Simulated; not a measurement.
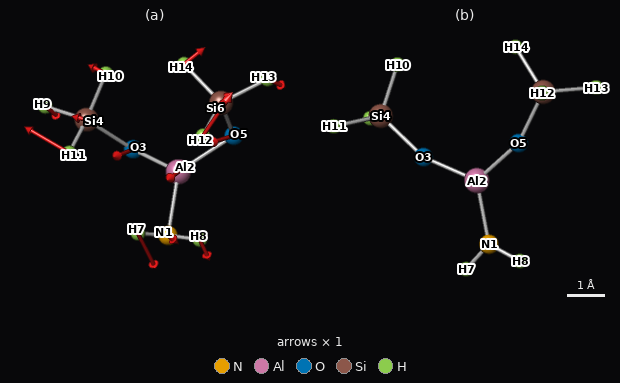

The structure of AlSi₂NH₈O₂ (coarse preliminary run) before (left) and after (right) a relaxation, at one scale. The red arrows give the displacements, at their true length.

The picture is a ball-and-stick view, seen at a tilt.

The start comes from a force field.

Level of theory: RKS PBE-D4/def2-SVP. (force threshold 0.03 eV/Å; at most 200 steps)

Question: What changed between the two?

Answer: The largest move after the best rigid fit is that of H7, 1.66 Å. Largest moves by element: H 1.66 Å, O 1.40 Å, Al 0.81 Å, Si 0.52 Å, N 0.44 Å. Some distances before and after: N1–Al2 1.934 → 1.766 Å, O3–Si4 1.818 → 1.659 Å, Al2–O3 1.831 → 1.709 Å, Si4–H11 1.409 → 1.506 Å. Bond angles that change, for instance: Al2–O3–Si4 103.8° → 159.0°, Al2–O5–Si6 106.9° → 158.9°, Al2–N1–H8 103.7° → 124.5°. Among other motions, groups turn about Al2–O5 by about 95°, Al2–O3 by about 95°, O3–Si4 by about 60°. After 16 accepted moves (18 points after the start) the energy has fallen by 39.6 kcal/mol. Largest force component: 4.3 eV/Å at the start, 0.0014 eV/Å at the end. The line search rejected the trial steps at points 11, 14 of the run, counted from 0. The forces were under the threshold at step 13 (counted from 0), but the run went on from there. The run took 37 s on 4 threads of Arm Neoverse V1, with other jobs on the host.
